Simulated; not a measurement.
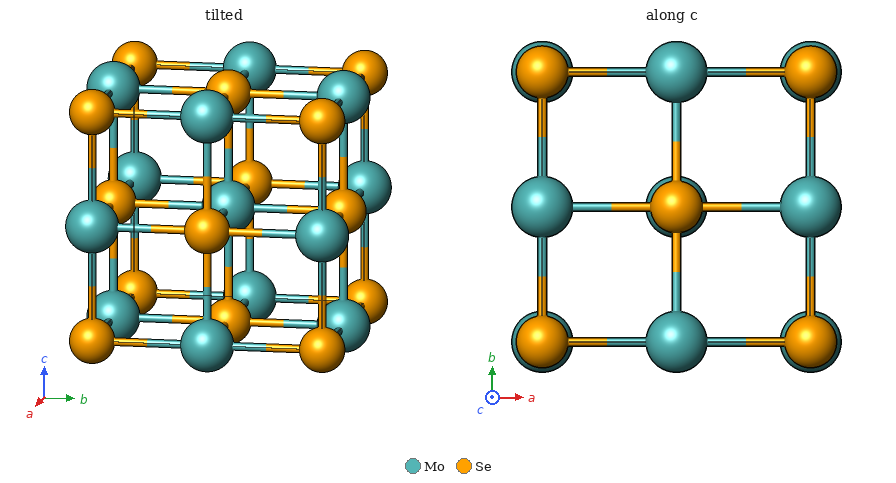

The image is a ball-and-stick drawing of a crystal, viewed slightly off an axis and along the c axis. The drawn cell (a repeat of the simulation cell) is outlined; an atom on or near a face, edge or corner is repeated at each equivalent position.

MoSe, a = 5.337 Å, b = 5.365 Å, c = 5.365 Å, α = 90.00°, β = 90.00°, γ = 90.00°. Strictly the space group is I4/mmm (No. 139, within 0.01 Å). It is a distorted form of a face-centred cubic structure, space group Fm-3m (No. 225) within 0.25 Å: rock salt (NaCl type). It goes back to a structure type filled with these elements by a generator (whether the compound takes this form wasn't checked). Earlier steps of the study, as a rule a relaxation of our own, may have changed the cell and positions, so they can lie some per cent off the listed ones. A calculation with the program used it as input.

This one geometry was computed with an electronic-structure code (DFT, plane waves, PAW) at four levels of theory: PBEsol, LDA, r2SCAN and PBE with spin-orbit coupling.

Q: Which level gives the highest pressure at this volume, and what does that say about its equilibrium volume?

A: Highest: r2SCAN (3.2 GPa), which points to the largest equilibrium volume. Lowest, with the smallest volume: LDA (-11.5 GPa). Levels within 0.5 GPa of each other can't be told apart.

Q: How does the band gap change with the level of theory?

A: All levels give a metal.

Q: Collect the results in a table.

A:
| level | cutoff (eV) | k-mesh of the run's cell | gap (eV) | pressure (GPa) | absolute moment (μB/atom) |
| --- | --- | --- | --- | --- | --- |
| PBEsol | 420 | 12×12×6 | metal | -6.1 | 1.26 |
| LDA | 420 | 12×12×6 | metal | -11.5 | 1.02 |
| r2SCAN | 500 | 12×12×6 | metal | 3.2 | 1.57 |
| PBE with spin-orbit coupling | 420 | 12×12×6 | metal | 0.0 | 1.33 |

Gaps are taken on the k-mesh, the band path or extra points of each run.

Wall times with 4 atoms in the input: LDA single point, 23 s; PBEsol single point, 24 s; r2SCAN single point, 46 s; PBE single point with spin-orbit coupling, 5.8 min. They ran on 2 threads of Arm Neoverse V1. Launch command: `dft run input.yaml --threads 2 --pin off --max-ram 2662MiB --backend cpu --events-out ev --progress --plain --runs-dir out`. This isn't a like-for-like benchmark. The hosts were shared with other jobs. The program was a development build.
